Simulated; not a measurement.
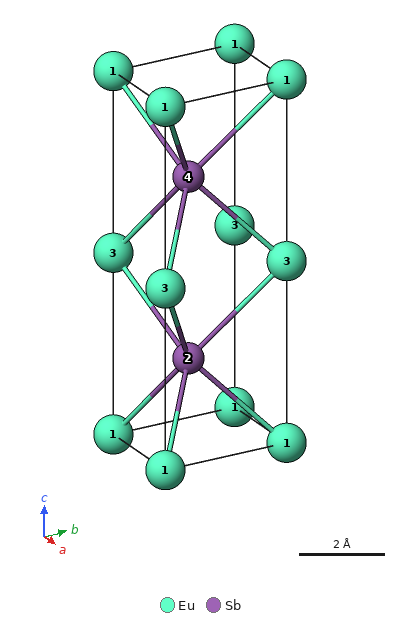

**Figure 1.** The structure as given in the input (ball-and-stick view of the cell of the calculation, seen slightly off an axis; atoms are numbered from 1 in the order of the input). An atom can appear more than once, as a periodic image. Near neighbours in the periodic cell (some may lie outside the picture): Eu has 6 Sb at 3.28 Å; Sb has 6 Eu at 3.28 Å.

## Run report: EuSb, geometry relaxation

The run: geometry relaxation of EuSb (P-6m2, 4 atoms in the cell). Method and program: DFT PBE, scalar-relativistic, plane waves, PAW, spin-polarised.

The structure was built on a prototype by a generator; it need not be a known phase. Figures and captions count atoms from 1; the log counts them from 0 in places.

## The program's output
```
Warning: checkpoint.read: spin seed differs: saved 0253b49d89d3…, current d48ca8211fe7…; the loaded state replaces the seed-built initial guess (but the starting_ns of a DFT+U solve that opens without the state's occupation matrices), so the run may converge into the producing seed's basin, or, where the symmetry group that follows from this deck's starting moments and starting_ns does not hold the saved magnetisation, lose that magnetisation at its first build. Where atoms have moved since the state was saved, this difference can also decide whether moments are moved with them. A self-consistent run of this deck without the state starts from its starting moments and, under a DFT+U term, its starting_ns
Eu: projections on atomic orbitals take those of the free atom [Kr 4d10] 4f7 5s2 5p6 5d0 6s2, of charge +0.00 (hamiltonian.pseudopotentials.projection_atoms); the dataset's partial waves leave at most 1.0e-3 of an orbital's norm unspanned inside its sphere
Engine: dft, aarch64-unknown-linux-gnu
Pseudopotentials: kind: paw
Pseudopotential: Eu, paw, valence charge 17, recommended cutoff 420 eV (normal), Eu.paw
Pseudopotential: Sb, paw, valence charge 15, recommended cutoff 420 eV (normal), Sb.paw
Functional definition: PBE
  parameter kappa = 0.804
  parameter beta = 0.06672455060314922
  exchange = pbe_x(kappa = kappa, mu = beta*pi^2/3)
  correlation = pbe_c(beta = beta)
Crystal: 4 atoms, lattice volume = 135.659 Å³
Basis set: ecut = 420 eV, 2651 PW (Γ), exchange–correlation on 60×60×120 points (8 copies of the dense FFT grid, shifted against one another)
Bands: 48, of which v1, the nominal top of the filled ones, is band 32 counted from 1 (31 counted from 0)
Symmetry: 12 space group operations
Space group: P-6m2 (ITA 187), of the structure as read, at distance tolerance 5.1e-5 Å
Magnetic group: BNS 187.214 (UNI 1444), of the structure as read, at distance tolerance 5.1e-5 Å
k-points: 42 of 400 (time reversal used)
Non-local potential: Eu, projectors of the file, l = 0: 3, l = 1: 2, l = 2: 2, l = 3: 3
Non-local potential: Sb, projectors of the file, l = 0: 2, l = 1: 2, l = 2: 2, l = 3: 2
PAW form: soft (Blöchl's): semilocal exchange-correlation on the pseudo side does not see the compensation charge
PAW one-centre angular grid: Eu, 590 points (default); XC on 64 Gauss nodes
PAW one-centre angular grid: Sb, 590 points (default); XC on 64 Gauss nodes
Initial density: read from a saved state, or passed on in memory by an earlier SCF of this step, an earlier step, the calling program or the single point that the run made first
Stability of the state it starts from, as read at its close in the collinear treatment: not read negative (Ritz values of 1 − χ₀K, real part plus size of imaginary part, from 0.57 to 0.68, by its mixing steps under the symmetry group of the SCF that read it); its run was given moments
Starting moments: Σ|m| = 14.82 μB on 2 of 4 sites; this step starts from the density that it was given
Initial wavefunctions: pseudopotential atomic-orbital guess
Functional: x = pbe(κ = 0.804, μ = 0.2195149727645171), c = pbe(β = 0.06672455060314922)
the translation (0, 0, 0.5) carries every atom to within crystal.symmetry.tolerance of an atom of its element with the starting moment reversed, but both spin channels are solved: the run starts from a saved state that isn't shown to keep it, or this solve from the single point that its walk made first
iter 1 solved again at ethr=1.22e-7 eV; its pass at ethr=3.10e-3 eV (dr2=7.80e-5 eV) is discarded
SCF iter   1: F=—  HF=-30505.023852 eV  |F-HF|=—  |Δ(HF+E_count)|=         —  Δρ=4.94e-6 (↑4.94e-6 ↓4.86e-6)  dr2=6.75e-8  dr2_m=1.41e-8  M=0.000 μB ∫|m|=14.025 μB  β_m=0.30  ethr=1.22e-7  ⟨swp⟩=3.5  Hψ=28954  notcnv=0
preconditioner: auto → Kerker (q_TF=auto, 2.407 Å⁻¹)  [metal: Δε(μ)=0.045 eV  Ē_g=10.626 eV  σ=0.050 eV  W_gap=0.43  n_scr=36 (ndim 8)  ℏωp=20.2 eV  f_vac=0.008  D(μ)=6.76/eV (n_scr^D=56)]
spin=Collinear: Kerker preconditioning applied to the charge; magnetization (m = ρ↑ − ρ↓) channel mixes plain (no charge-response kernel on spin).
SCF iter   2: F=—  HF=-30505.023852 eV  |F-HF|=—  |Δ(HF+E_count)|=   6.91e-9  Δρ=6.56e-6 (↑6.56e-6 ↓6.22e-6)  dr2=1.12e-7  dr2_m=2.67e-8  M=-0.000 μB ∫|m|=14.025 μB  β_m=0.30  ethr=1.06e-10  ⟨swp⟩=9.4  Hψ=21267  notcnv=0
SCF iter   3: F=-30505.023852 eV  HF=-30505.023852 eV  |F-HF|=7.39e-10  |Δ(HF+E_count)|=   9.18e-9  Δρ=5.73e-7 (↑5.73e-7 ↓5.73e-7)  dr2=2.92e-9  dr2_m=5.31e-11  M=0.000 μB ∫|m|=14.025 μB  ethr=1.06e-10  ⟨swp⟩=2.7  Hψ=10980  notcnv=0
SCF 1 converged in 3 iterations: F = -30505.023852 eV  dr2 = 2.92e-9
  greatest PAW one-centre occupation: 1.000 electrons in one spin orbital (limit 2), on the Eu atom at site 0 (counted from 0), in its partial waves of l = 0
relax step   1: F+E_penalty+E_count = -30505.02385227 eV  Δ(F+E_penalty+E_count) = +0.000e0 eV  max|allowed force component| = 1.439e-7 eV/Å  Δτ_max = 0.0000 Å  P = -0.053 GPa  Ω = 135.659 Å³  fix = [volume]  reactions: volume -0.053 GPa  (3 SCF iters, dr2 threshold 1.00e-7 eV, accepted)
Initial density: handed on by an earlier stage of this run
Initial wavefunctions: pseudopotential atomic-orbital guess (no wavefunctions were taken with the density)
the translation (0, 0, 0.5) carries every atom to within crystal.symmetry.tolerance of an atom of its element with the starting moment reversed, but both spin channels are solved: the run starts from a saved state that isn't shown to keep it, or this solve from the single point that its walk made first
iter 1 solved again at ethr=1.19e-7 eV; its pass at ethr=3.10e-3 eV (dr2=7.60e-5 eV) is discarded
SCF iter   1: F=—  HF=-30505.023848 eV  |F-HF|=—  |Δ(HF+E_count)|=         —  Δρ=1.29e-6 (↑1.29e-6 ↓9.42e-7)  dr2=5.41e-9  dr2_m=5.39e-10  M=0.000 μB ∫|m|=14.025 μB  β_m=0.30  ethr=1.19e-7  ⟨swp⟩=3.5  Hψ=28957  notcnv=0
eigensolver tolerance schedule: the retry pair's looser diagonalisation over-reported the residual by 14045.65 of it (diagonalisation noise at 1.17 of the residual, at the tolerance the schedule requests for it); recorded, not acted on — ethr = c·dr2/N_el stays at c = 1.0e-1
spin=Collinear: Kerker preconditioning applied to the charge; magnetization (m = ρ↑ − ρ↓) channel mixes plain (no charge-response kernel on spin).
SCF iter   2: F=—  HF=-30505.023852 eV  |F-HF|=—  |Δ(HF+E_count)|=   4.44e-6  Δρ=2.44e-6 (↑2.44e-6 ↓1.01e-6)  dr2=1.14e-8  dr2_m=2.37e-9  M=-0.000 μB ∫|m|=14.025 μB  β_m=0.30  ethr=8.46e-12  ⟨swp⟩=3.9  Hψ=10244  notcnv=0
SCF iter   3: F=—  HF=-30505.023852 eV  |F-HF|=—  |Δ(HF+E_count)|=  5.71e-10  Δρ=8.34e-7 (↑7.39e-7 ↓8.34e-7)  dr2=3.45e-9  dr2_m=2.93e-10  M=0.000 μB ∫|m|=14.025 μB  β_m=0.40  ethr=8.46e-12  ⟨swp⟩=1.5  Hψ=4317  notcnv=0
SCF iter   4: F=—  HF=-30505.023852 eV  |F-HF|=—  |Δ(HF+E_count)|=  9.39e-10  Δρ=3.09e-6 (↑1.84e-6 ↓3.09e-6)  dr2=2.43e-8  dr2_m=3.88e-9  M=-0.000 μB ∫|m|=14.025 μB  β_m=0.27  ethr=5.40e-12  ⟨swp⟩=1.5  Hψ=4339  notcnv=0  recentre
SCF iter   5: F=—  HF=-30505.023852 eV  |F-HF|=—  |Δ(HF+E_count)|=  1.93e-10  Δρ=1.05e-6 (↑1.05e-6 ↓5.64e-7)  dr2=2.14e-9  dr2_m=4.22e-10  M=0.000 μB ∫|m|=14.025 μB  β_m=0.35  ethr=5.40e-12  ⟨swp⟩=1.5  Hψ=4298  notcnv=0
SCF iter   6: F=—  HF=-30505.023852 eV  |F-HF|=—  |Δ(HF+E_count)|=  1.46e-11  Δρ=3.20e-7 (↑3.20e-7 ↓2.61e-7)  dr2=4.06e-10  dr2_m=3.19e-11  M=-0.000 μB ∫|m|=14.025 μB  β_m=0.52  ethr=3.35e-12  ⟨swp⟩=1.5  Hψ=4277  notcnv=0
SCF iter   7: F=-30505.023852 eV  HF=-30505.023852 eV  |F-HF|=5.82e-11  |Δ(HF+E_count)|=  2.18e-11  Δρ=1.33e-7 (↑1.04e-7 ↓1.33e-7)  dr2=6.67e-11  dr2_m=7.90e-12  M=0.000 μB ∫|m|=14.025 μB  ethr=1.00e-12  ⟨swp⟩=3.4  Hψ=13704  notcnv=0
SCF 2 converged in 7 iterations: F = -30505.023852 eV  dr2 = 6.67e-11
relax step   2: F+E_penalty+E_count = -30505.02385227 eV  Δ(F+E_penalty+E_count) = -4.038e-10 eV  max|allowed force component| = 2.719e-8 eV/Å  Δτ_max = 0.0000 Å  P = -0.053 GPa  Ω = 135.659 Å³  fix = [volume]  reactions: volume -0.053 GPa  stress off target by 8.06e-2 GPa on what of the cell is left free  SCF on the basis re-selected at this cell (its energy is not comparable with the rows above)  (7 SCF iters)
```

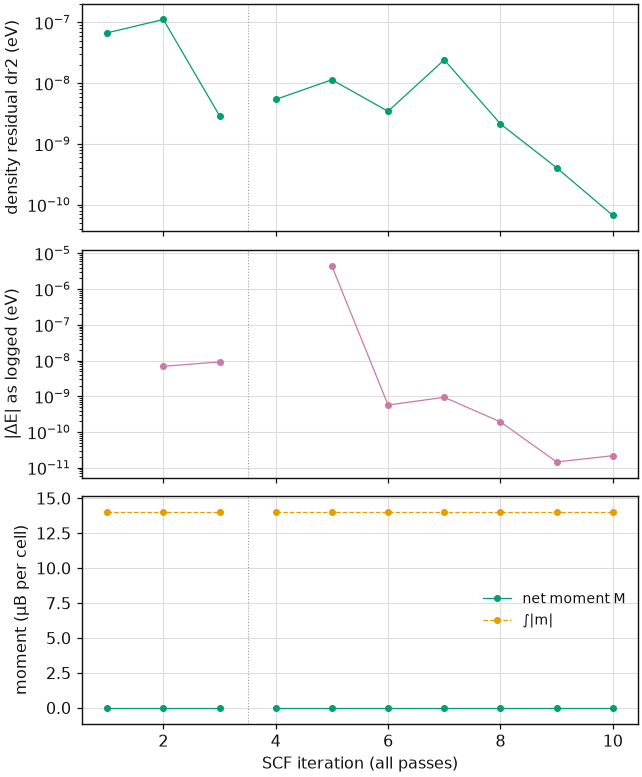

**Figure 2.** Convergence of the self-consistent field: density residual dr2, size of the energy change and magnetic moment against the SCF iteration. The dotted lines part the SCF passes of the relaxation: geometry steps, rejected trials and re-solves on a re-selected basis. The passes take 3 and 7 iterations. The net moment stays at 0.0 μB per cell.

```
basis re-selected at this cell: Δ(F+E_penalty+E_count) = -4.038e-10 eV, ΔP = -0.000 GPa vs the last step (what re-selecting the basis moved, of the pressure what is left beyond the Pulay correction that the steps carried, after the strain that the cell walked since its last selection, with what the two solves' SCF thresholds leave and, on support functions, any second-order correction that the steps lacked; it is no measure of the basis error at this ecutwfc). This SCF's stress stands 8.06e-2 GPa from its target on what of the cell is left free (relax.cell.stress_tol is 1.00e-1 GPa) and its largest allowed force component is 2.72e-8 eV/Å (relax.f_tol is 1.00e-2 eV/Å): within both
SCF converged after 7 iterations
Magnetization: 0.0000 μB (32.0000 up, 32.0000 down)
Absolute magnetization: 14.0277 μB (∫|ρ↑−ρ↓|, with the PAW one-centre terms)
Spin contamination: 6.8958 ħ² per cell (⟨S²⟩ above its minimum at these occupations)
Per-site moments (μB) at R_I (Å): [(6.740076430386852, 1.3542896099886137), (9.209700403135076e-8, 1.3542896099886137), (-6.740073698487593, 1.3542896099886135), (9.209700332034936e-8, 1.3542896099886135)]
Free energy (F): -30505.023852 eV
Harris-Foulkes:  -30505.023852 eV  (|F-HF|=5.82e-11)
Internal energy: -30505.015400 eV  (E = F + TS)
E sigma→0 (E₀):  -30505.019626 eV
Entropy (-TS):   -0.008452 eV (-2.113 meV/atom)
Fermi energy:    9.494746 eV
--- Per-component energies (eV) ---
  E_band       = -388.460479
  E_kinetic    = 1123.801777
  E_local      = -7340.108321  (includes V_loc(G=0)·N_el)
  E_nonlocal   = 1657.498585
  E_hartree    = 3099.353290
  E_xc         = -635.119958
  E_vxc        = -603.128142  (∫ρ·V_xc dr)
  E_paw        = -21920.424134  (= ΣΔE_a)
  E_vpaw       = -1425.230943  (= ΣTr[D̂ρ^β])
  E_aug_tail   = -0.000003  (compensation charges beyond the density's cutoff)
  E_ewald      = -6490.016637
  E_smearing   = -0.008452  (= −TS)
  E_closure    = -0.000000  (closes the sum)
  Σ components = -30505.023852   (vs F -30505.023852, Δ=0.00e0)
--- Forces (eV/Å), atoms counted from 1 ---
  atom   1  Eu     0.00000000    -0.00000000     0.00000000
  atom   2  Sb    -0.00000000     0.00000000    -0.00000003
  atom   3  Eu     0.00000000    -0.00000000     0.00000000
  atom   4  Sb    -0.00000000     0.00000000     0.00000003
  max |Σ_I F_I| component: 5.09e-17 eV/Å
--- Stress (GPa, compression-positive) ---
       -0.012709      -0.000000       0.000000
       -0.000000      -0.012709       0.000000
        0.000000       0.000000      -0.133654
  P = ⅓ Tr σ = -0.0530 GPa (-0.530 kbar)
--- Band table (eV; the first three rows and the last of 84) ---
  k-point 0 ↑: bands = ["-31.7386", "-28.7039", "-18.4213", "-18.4213", "-18.4208", "-18.4208", "-18.3820", "-18.3820", "-18.3803", "-18.3803", "-18.3512", "-18.3475", "-10.4519", "-10.4184", "-10.4184", "-8.2210", "-8.1285", "-8.1285", "0.2606", "1.1789", "5.8006", "8.9210", "9.0547", "9.0547", "9.0829", "9.1487", "9.1487", "9.2538", "9.7137", "9.7431", "9.7431", "9.8009", "10.2904", "10.2904", "12.0023", "12.0023", "12.7436", "13.1828", "13.1828", "13.5016", "13.6292", "13.6292", "13.7694", "13.7945", "13.9090", "13.9090", "13.9425", "14.3288"]
  k-point 1 ↑: bands = ["-31.7386", "-28.7038", "-18.4212", "-18.4212", "-18.4209", "-18.4209", "-18.3817", "-18.3817", "-18.3806", "-18.3806", "-18.3506", "-18.3480", "-10.4513", "-10.4184", "-10.4184", "-8.2225", "-8.1285", "-8.1285", "0.3727", "1.0137", "6.1578", "8.2635", "9.0490", "9.0490", "9.0833", "9.1503", "9.1503", "9.1810", "9.2539", "9.8034", "9.8034", "10.2251", "10.2251", "10.8260", "12.0821", "12.0821", "12.8152", "12.9068", "12.9068", "13.0675", "13.6567", "13.6567", "13.7994", "13.8429", "13.8429", "13.9277", "13.9426", "14.3824"]
  k-point 2 ↑: bands = ["-31.7385", "-28.7038", "-18.4211", "-18.4211", "-18.4210", "-18.4210", "-18.3812", "-18.3812", "-18.3811", "-18.3811", "-18.3493", "-18.3493", "-10.4507", "-10.4184", "-10.4184", "-8.2241", "-8.1285", "-8.1285", "0.6654", "0.6711", "6.9847", "7.1734", "9.0438", "9.0438", "9.0836", "9.1471", "9.1516", "9.1516", "9.2539", "9.8957", "9.8957", "10.1259", "10.1259", "11.5162", "12.2612", "12.3719", "12.3719", "12.4219", "12.4219", "13.1380", "13.7211", "13.7211", "13.8209", "13.8209", "13.9350", "13.9426", "13.9725", "14.6002"]
  k-point 41 ↓: bands = ["-31.7303", "-28.6925", "-18.4185", "-18.4184", "-18.4168", "-18.4168", "-18.3833", "-18.3831", "-18.3824", "-18.3824", "-18.3463", "-18.3462", "-10.5575", "-10.5181", "-10.4016", "-8.3206", "-8.2621", "-8.1482", "1.5448", "1.5777", "7.2263", "7.2647", "7.7113", "7.7738", "8.0712", "8.1217", "9.1681", "9.1695", "9.1820", "9.1895", "9.1923", "9.2142", "9.2741", "11.1092", "11.5121", "13.2326", "13.2465", "13.5286", "13.5943", "13.7260", "13.7993", "13.8643", "13.9108", "14.0456", "14.2040", "14.3139", "14.4449", "14.8142"]
--- Relaxed structure (1 steps of the walk, 1 accepted, 1 SCFs on fresh bases) ---
  F+E_penalty+E_count = -30505.02385227 eV   max|allowed force component| = 2.719e-8 eV/Å   (the final SCF, on the basis selected at the relaxed cell)
  cell:  # Å, volume = 135.6594 Å³
    - [4.216083155109095, -2.886746704920058e-11, 0.0]
    - [-2.1080415775295474, 3.651235116806557, 0.0]
    - [0.0, 0.0, 8.8125360016]
  atoms:
    - { symbol: Eu, position: [1.0000000000000002, 1.0, 0.0] }
    - { symbol: Sb, position: [0.6666666666666667, 0.3333333333333333, 0.25] }
    - { symbol: Eu, position: [1.0000000000000002, 1.0, 0.5] }
    - { symbol: Sb, position: [0.6666666666666667, 0.3333333333333333, 0.75] }
--- Löwdin populations: 4 sites ---
  site symbol       q [e]    m [muB]
     0     Eu     16.9136     6.9535
     1     Sb     15.0471     0.0000
     2     Eu     16.9136    -6.9535
     3     Sb     15.0471     0.0000
  spilling = 0.001228 (of n_electrons = 64.000000)
```

## File populations.tsv
```
# site	symbol	l	j	q_up	q_dn
# orbitals = lowdin
# n_electrons = 64.000000
# spilling = 0.001228
# projection_atom_Eu: [Kr 4d10] 4f7 5s2 5p6 5d0 6s2
0	Eu	0_5S	-	0.978336	0.981896
0	Eu	0_6S	-	0.258382	0.225872
0	Eu	1_5P	-	2.991632	2.986619
0	Eu	2_5D	-	0.960351	0.758835
0	Eu	3_4F	-	6.744844	0.026845
1	Sb	0_5S	-	0.763007	0.763007
1	Sb	1_5P	-	1.763914	1.763914
1	Sb	2_4D	-	4.996629	4.996629
2	Eu	0_5S	-	0.981896	0.978336
2	Eu	0_6S	-	0.225872	0.258382
2	Eu	1_5P	-	2.986619	2.991632
2	Eu	2_5D	-	0.758835	0.960351
2	Eu	3_4F	-	0.026845	6.744841
3	Sb	0_5S	-	0.763007	0.763007
3	Sb	1_5P	-	1.763914	1.763914
3	Sb	2_4D	-	4.996629	4.996629
```

## Trajectory as extended XYZ (Å, eV, eV/Å), 2 frames, from step=1 to step=2
```
4
Lattice="4.2161 0.0000 0.0000 -2.1080 3.6512 0.0000 0.0000 0.0000 8.8125" Properties=species:S:1:pos:R:3:forces:R:3 step=1 energy=-30505.02385 pressure_GPa=-0.05
Eu    2.1080    3.6512    0.0000    0.0000   0.0000   0.0000
Sb    2.1080    1.2171    2.2031    0.0000   0.0000   0.0000
Eu    2.1080    3.6512    4.4063    0.0000   0.0000   0.0000
Sb    2.1080    1.2171    6.6094    0.0000   0.0000   0.0000
4
Lattice="4.2161 0.0000 0.0000 -2.1080 3.6512 0.0000 0.0000 0.0000 8.8125" Properties=species:S:1:pos:R:3:forces:R:3 step=2 energy=-30505.02385 pressure_GPa=-0.05
Eu    2.1080    3.6512    0.0000    0.0000   0.0000   0.0000
Sb    2.1080    1.2171    2.2031    0.0000   0.0000   0.0000
Eu    2.1080    3.6512    4.4063    0.0000   0.0000   0.0000
Sb    2.1080    1.2171    6.6094    0.0000   0.0000   0.0000
```

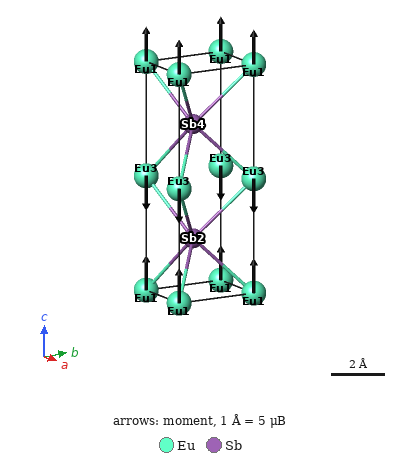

**Figure 3.** Magnetic moments of the sites as black arrows (ball-and-stick view of the cell of the calculation, seen slightly off an axis; atoms are numbered from 1 in the order of the input); small moments hardly show. The run is collinear, so the axis drawn is arbitrary. Site moments: Eu1 (6.74 μB); Eu3 (−6.74 μB). They are counted near the atoms and needn't add up to the moment of the cell.

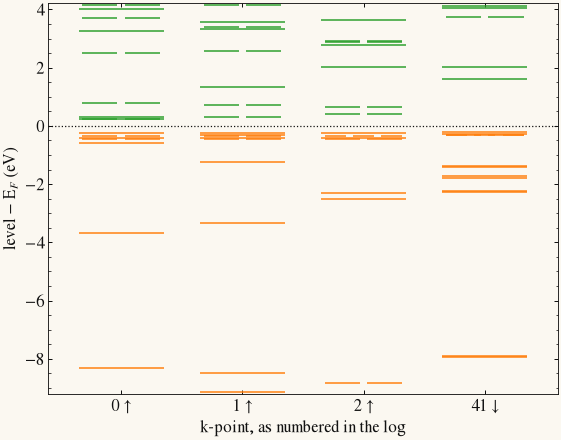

**Figure 4.** Kohn–Sham levels near the Fermi level (dotted) at the few k-points that the log prints; levels within 0.02 eV of each other stand side by side. The system is metallic on the full mesh.

This output came from the following input.

## Input
```yaml
crystal:
  lattice:
    - [4.2160831551, 0.0, 0.0]
    - [-2.1080415775, 3.6512351168, 0.0]
    - [0.0, 0.0, 8.8125360016]
  atoms:
    - { symbol: Eu, position: [1.0, 1.0, 0.0], spin: 7.41 }
    - { symbol: Sb, position: [0.6666666667, 0.3333333333, 0.25] }
    - { symbol: Eu, position: [1.0, 1.0, 0.5], spin: -7.41 }
    - { symbol: Sb, position: [0.6666666667, 0.3333333333, 0.75] }
basis:
  ecutwfc: 420
  ecutrho_ratio: 4
kpoints:
  mp_grid: { grid: [10, 10, 4] }
hamiltonian:
  xc: pbe
scf:
  occupations: { method: gaussian, width: 0.05 }
  lower_state_search: "off"
output:
  forces: true
  stress: true
  eigenvalues: true
  populations: true
magnetization:
  spin_polarized: true
relax:
  f_tol: 0.01
  max_steps: 40
  cell: { stress_tol: 0.1, fix: [volume] }
checkpoint:
  read: start.run
  write: ck
  compress: false
  write_wavefunctions: false
  write_every: 100000
```

Launched with:
```bash
dft run input.yaml --threads 2 --pin off --max-ram 2662MiB --backend cpu --events-out ev --progress --plain --runs-dir out
```

## Summary

- outcome: converged
- space group (tolerance 0.01 Å): P-6m2 (187)
- electrons treated: 64
- free energy: −30505.0239 eV
- Fermi energy: 9.495 eV
- gap on the k-point mesh: none (metallic)
- net moment of the cell: 0.00 μB
- integrated absolute moment: 14.03 μB
- pressure: −0.05 GPa
- final volume: 135.66 Å³
- largest force (length of the vector) at the end: under 0.001 eV/Å
- final cell: a = 4.216 Å, b = 4.216 Å, c = 8.813 Å, α = 90.00°, β = 90.00°, γ = 120.00°
- hardware: 2 threads of Arm Neoverse V1, 24 GiB of memory available, shared host
- wall time: 61 s (CPU time 2 min)
- peak memory: 0.75 GiB
